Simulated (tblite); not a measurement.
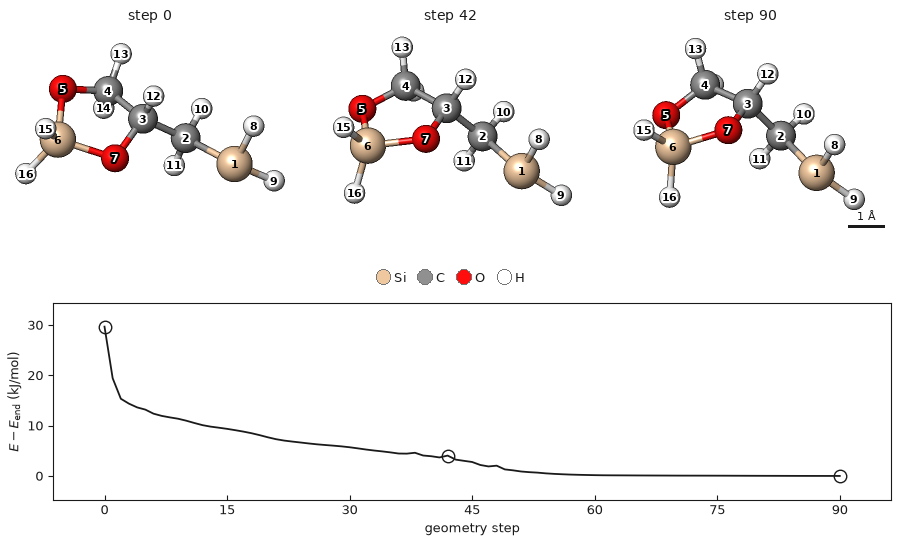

Frames of a relaxation of C₃H₉O₂Si₂ (multiplicity 2), marked on the history of the run. The picture is a ball-and-stick view, seen from a free direction.

Theory: tblite 0.8.0, GFN2-xTB geometry optimisation, gas phase. 

What happens along the run?

Answer. The atom that moves furthest after the best rigid fit is H16 (1.43 Å). Largest moves by element: H 1.43 Å, O 0.98 Å, Si 0.56 Å, C 0.45 Å. Among the contacts that change: O5–Si6 1.686 → 1.639 Å, C3–O7 1.453 → 1.409 Å, C4–O5 1.434 → 1.399 Å, Si1–H8 1.481 → 1.456 Å. Among the angles between lasting bonds that change: Si1–C2–C3 114.7° → 107.6°, H8–Si1–H9 107.8° → 113.1°, Si1–C2–H10 107.1° → 112.2°. Groups turn about C2–C3 by about 30°. The energy falls by 29.7 kJ/mol in 90 geometry steps. The run took 0.65 s on 1 thread of Arm Neoverse V1 (shared host). From step 0 to 42: H16 moves most (1.00 Å), energy −25.6 kJ/mol. From step 42 to 90: H16 moves most (0.43 Å), energy −4.05 kJ/mol.
